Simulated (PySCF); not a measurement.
**CHF₃W (charge +1): geometry relaxation**

CHF₃W, charge +1, multiplicity 2, computed with BP86-D3(BJ)/def2-SVP geometry optimisation, gas phase (PySCF 2.14.0).

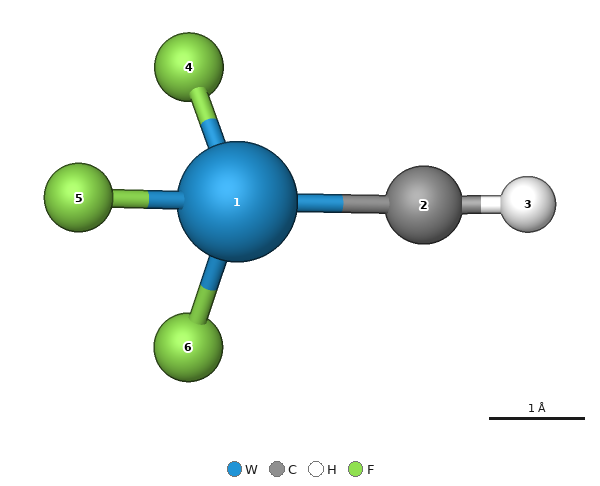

The input geometry (ball-and-stick view, seen on its broad side; atoms are numbered from 1 in the order of the input). Sticks mark near contacts. Bond lengths as drawn: C–H 1.10 Å, C–W 2.04 Å and F–W 1.78 to 1.85 Å.

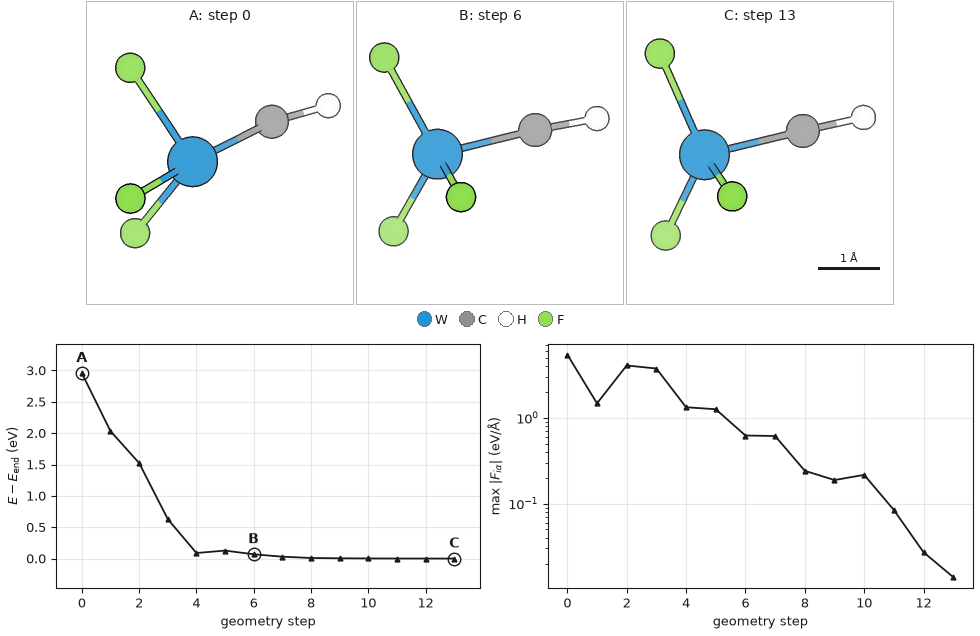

Frames of the relaxation (ball-and-stick view, seen at a tilt) above the curves, on which the letters mark them (steps are counted from 0).

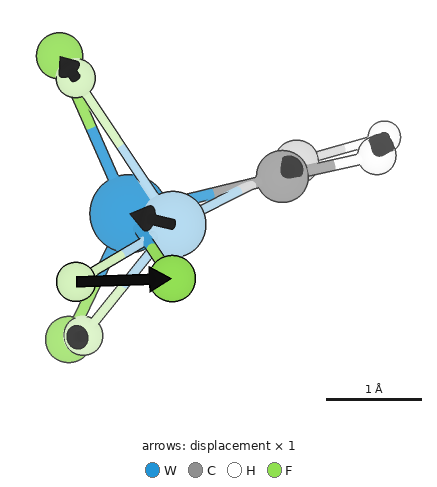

Start (faint) and end (solid) with the displacements as black arrows, at true length (ball-and-stick view, seen at a tilt). The two geometries are laid on each other by the best rigid fit. The largest move after the best rigid fit is that of F5, 1.01 Å. Largest moves by element: F 1.01 Å, W 0.56 Å, H 0.48 Å, C 0.40 Å. Among the contacts that change: W1–C2 2.041 → 1.838 Å, W1–F5 1.785 → 1.837 Å, W1–F4 1.851 → 1.827 Å, C2–H3 1.095 → 1.108 Å. Among the angles that change: C2–W1–F5 175.2° → 104.1°, F5–W1–F6 86.1° → 110.4°, F4–W1–F5 86.0° → 109.5°. After 13 geometry steps the energy has fallen by 2.957 eV. The largest force component goes from 5.4 to 0.014 eV/Å. (Atoms are counted from 1 in the order of the input.)

The input and output of the run follow.

### The input
```
{"job": {"xc": "BP86", "basis": "def2-SVP", "d3": "d3bj", "grid": 1, "kind": "geom"}, "charge": 1, "multiplicity": 2}
W     -0.201215     0.321678    -0.325428
C      0.308014    -0.437446     1.499568
H      0.431421    -0.555817     2.581641
F      1.493440     0.261506    -1.068407
F     -0.704805     1.103962    -1.848751
F     -1.082433    -1.180618    -0.953756
```

The first line tells a small driver script what to run in PySCF; the rest is the geometry in Å.

Launched with:
```bash
OMP_NUM_THREADS=1 python <driver script> task.json out
```

### The program's output
```
step   0  E = -404.83540474  max force = 0.105970
step   1  E = -404.86939996  max force = 0.028674
step   2  E = -404.88805978  max force = 0.079199
step   3  E = -404.92093289  max force = 0.072951
step   4  E = -404.94081317  max force = 0.025811
step   5  E = -404.93940199  max force = 0.024466
step   6  E = -404.94155762  max force = 0.012091
step   7  E = -404.94296500  max force = 0.011926
step   8  E = -404.94372798  max force = 0.004693
step   9  E = -404.94391779  max force = 0.003657
step  10  E = -404.94399831  max force = 0.004204
step  11  E = -404.94404218  max force = 0.001639
step  12  E = -404.94406080  max force = 0.000527
step  13  E = -404.94406814  max force = 0.000271
optimisation converged
```

### Trajectory as extended XYZ (Å, eV, eV/Å), 14 frames, from step=0 to step=13
```
6
Properties=species:S:1:pos:R:3:forces:R:3 step=0 energy=-11016.13247
W    -0.2012    0.3217   -0.3254    3.1318  -5.4492   2.2625
C     0.3080   -0.4375    1.4996   -1.2634   2.1027  -2.1934
H     0.4314   -0.5558    2.5816    0.2595  -0.4311   0.5082
F     1.4934    0.2615   -1.0684   -0.8609  -0.0369   1.1071
F    -0.7048    1.1040   -1.8487   -1.8519   3.0531  -2.7294
F    -1.0824   -1.1806   -0.9538    0.5850   0.7614   1.0449
6
Properties=species:S:1:pos:R:3:forces:R:3 step=1 energy=-11017.05753
W    -0.1518    0.2300   -0.3590    0.4985  -0.8767  -0.1898
C     0.2624   -0.3562    1.4688   -0.7065   1.1771  -1.4745
H     0.4071   -0.5124    2.5555    0.0195  -0.0474   0.1052
F     1.5201    0.1812   -1.0074    0.7731  -0.0852   0.1571
F    -0.7721    1.2153   -1.8808   -0.2607   0.5468   1.1904
F    -1.0212   -1.2449   -0.8921   -0.3240  -0.7145   0.2116
6
Properties=species:S:1:pos:R:3:forces:R:3 step=2 energy=-11017.56529
W    -0.1141    0.1645   -0.3808    0.6611  -1.5689  -4.0726
C     0.2368   -0.3133    1.3514   -0.1097   0.4512   2.4136
H     0.3584   -0.4345    2.4489   -0.0004  -0.0238  -0.0214
F     1.6064    0.1202   -0.9885   -0.2856   0.0416   0.3598
F    -0.8317    1.3284   -1.6904   -0.3905   0.8250   0.9888
F    -1.0112   -1.3523   -0.8556    0.1251   0.2749   0.3318
6
Properties=species:S:1:pos:R:3:forces:R:3 step=3 energy=-11018.45981
W    -0.0526    0.0499   -0.4881    0.7278  -1.7490  -3.7513
C     0.2083   -0.2652    1.2834   -0.2909   0.7476   2.0188
H     0.2741   -0.2975    2.3948    0.0301  -0.0583  -0.1624
F     1.7031    0.0341   -1.0495   -0.7066   0.1741   0.3743
F    -0.8964    1.4742   -1.3539   -0.0140   0.1419   1.1897
F    -0.9920   -1.4825   -0.9016    0.2536   0.7437   0.3310
6
Properties=species:S:1:pos:R:3:forces:R:3 step=4 energy=-11019.00078
W     0.0027   -0.0610   -0.6576    0.5525  -1.3273   0.7917
C     0.1633   -0.1904    1.1702   -0.0485   0.1420  -0.0852
H     0.1725   -0.1311    2.2801    0.0666  -0.1196  -0.0988
F     1.7742   -0.0350   -1.1284   -0.1327   0.3156  -0.0798
F    -0.8954    1.5148   -0.8251   -0.3191   0.6580  -0.4204
F    -0.9726   -1.5843   -0.9541   -0.1189   0.3312  -0.1074
6
Properties=species:S:1:pos:R:3:forces:R:3 step=5 energy=-11018.96238
W    -0.0048   -0.0929   -0.5671    0.3883   0.2776   0.5396
C     0.1832   -0.2029    1.3011   -0.4679   0.2159  -1.2581
H     0.2260   -0.1518    2.4064    0.0580  -0.0944   0.0358
F     1.7189   -0.0028   -1.1321    0.2750   0.1658   0.0452
F    -0.8890    1.4711   -0.9965    0.1550  -0.2177   0.3838
F    -0.9897   -1.5078   -1.1267   -0.4084  -0.3472   0.2537
6
Properties=species:S:1:pos:R:3:forces:R:3 step=6 energy=-11019.02104
W     0.0261   -0.0758   -0.5777   -0.1746  -0.2010  -0.0148
C     0.1604   -0.2086    1.2723   -0.0533   0.3719  -0.6217
H     0.1739   -0.1803    2.3798    0.0573  -0.0864   0.0108
F     1.7334    0.0242   -1.2040    0.2347   0.1401   0.1943
F    -0.8704    1.4861   -0.9836    0.1311  -0.1899   0.3322
F    -0.9788   -1.5326   -1.0018   -0.1953  -0.0347   0.0991
6
Properties=species:S:1:pos:R:3:forces:R:3 step=7 energy=-11019.05934
W    -0.0013   -0.0877   -0.6263    0.5084  -0.3557  -0.4898
C     0.1643   -0.1879    1.1857   -0.2191   0.0721   0.6133
H     0.2092   -0.1547    2.2937    0.0509  -0.0634  -0.0473
F     1.7809    0.0149   -1.0416   -0.2229   0.1115  -0.1248
F    -0.8894    1.4923   -0.9266   -0.0624   0.0534  -0.0178
F    -1.0192   -1.5640   -0.9998   -0.0548   0.1821   0.0664
6
Properties=species:S:1:pos:R:3:forces:R:3 step=8 energy=-11019.08010
W     0.0243   -0.0956   -0.6217    0.0467  -0.2413   0.2255
C     0.1558   -0.1870    1.2134    0.0307   0.0752  -0.1847
H     0.1888   -0.1696    2.3208    0.0318  -0.0458  -0.0008
F     1.7694    0.0353   -1.1519   -0.0224   0.0974   0.0605
F    -0.8730    1.4816   -0.9035   -0.0252   0.0566  -0.0856
F    -1.0208   -1.5517   -0.9720   -0.0616   0.0581  -0.0150
6
Properties=species:S:1:pos:R:3:forces:R:3 step=9 energy=-11019.08526
W     0.0222   -0.1025   -0.6105   -0.0447   0.0004  -0.1880
C     0.1593   -0.1852    1.2199   -0.0176   0.0534   0.0293
H     0.2063   -0.1776    2.3271    0.0227  -0.0294  -0.0087
F     1.7673    0.0477   -1.1327   -0.0197   0.0513   0.0533
F    -0.8738    1.4746   -0.9335    0.0701  -0.1369   0.0666
F    -1.0367   -1.5441   -0.9853   -0.0108   0.0612   0.0475
6
Properties=species:S:1:pos:R:3:forces:R:3 step=10 energy=-11019.08746
W     0.0188   -0.1036   -0.6229    0.0058   0.0033   0.2162
C     0.1616   -0.1849    1.2111   -0.0492   0.0414  -0.1552
H     0.2241   -0.1943    2.3173    0.0059  -0.0026  -0.0004
F     1.7709    0.0670   -1.1051    0.0626   0.0221  -0.0638
F    -0.8766    1.4690   -0.9488    0.0047  -0.0321   0.0431
F    -1.0542   -1.5402   -0.9665   -0.0297  -0.0321  -0.0399
6
Properties=species:S:1:pos:R:3:forces:R:3 step=11 energy=-11019.08865
W     0.0215   -0.1114   -0.6190    0.0322   0.0259  -0.0621
C     0.1619   -0.1826    1.2094    0.0094  -0.0569   0.0843
H     0.2279   -0.1928    2.3156    0.0018   0.0020  -0.0061
F     1.7700    0.0778   -1.1197   -0.0424   0.0010  -0.0007
F    -0.8774    1.4617   -0.9186   -0.0241   0.0155  -0.0310
F    -1.0594   -1.5398   -0.9827    0.0230   0.0126   0.0156
6
Properties=species:S:1:pos:R:3:forces:R:3 step=12 energy=-11019.08915
W     0.0214   -0.1070   -0.6176    0.0039   0.0046  -0.0271
C     0.1639   -0.1872    1.2123    0.0090  -0.0077   0.0170
H     0.2284   -0.1987    2.3184    0.0045  -0.0025  -0.0034
F     1.7663    0.0818   -1.1278   -0.0132   0.0093   0.0080
F    -0.8813    1.4636   -0.9242   -0.0102  -0.0029   0.0063
F    -1.0542   -1.5396   -0.9761    0.0061  -0.0008  -0.0008
6
Properties=species:S:1:pos:R:3:forces:R:3 step=13 energy=-11019.08936
W     0.0198   -0.1051   -0.6178   -0.0086  -0.0017   0.0089
C     0.1678   -0.1910    1.2121    0.0035  -0.0001  -0.0139
H     0.2352   -0.2052    2.3179    0.0047  -0.0030  -0.0009
F     1.7624    0.0915   -1.1306    0.0071   0.0110   0.0000
F    -0.8884    1.4630   -0.9197   -0.0103  -0.0020   0.0092
F    -1.0522   -1.5402   -0.9768    0.0036  -0.0042  -0.0033
```

### Key numbers

```json
{"quantity": "outcome", "value": "converged"}
{"quantity": "total energy", "value": "−404.944068 hartree"}
{"quantity": "⟨S²⟩", "value": "0.754"}
{"quantity": "point group", "value": "Cs"}
{"quantity": "hardware", "value": "1 CPU thread, shared host"}
{"quantity": "wall time", "value": "2.2 min"}
{"quantity": "peak memory", "value": "0.47 GiB"}
```

Hardware: one thread of Intel Xeon 6975P-C. The machine was shared with other jobs.
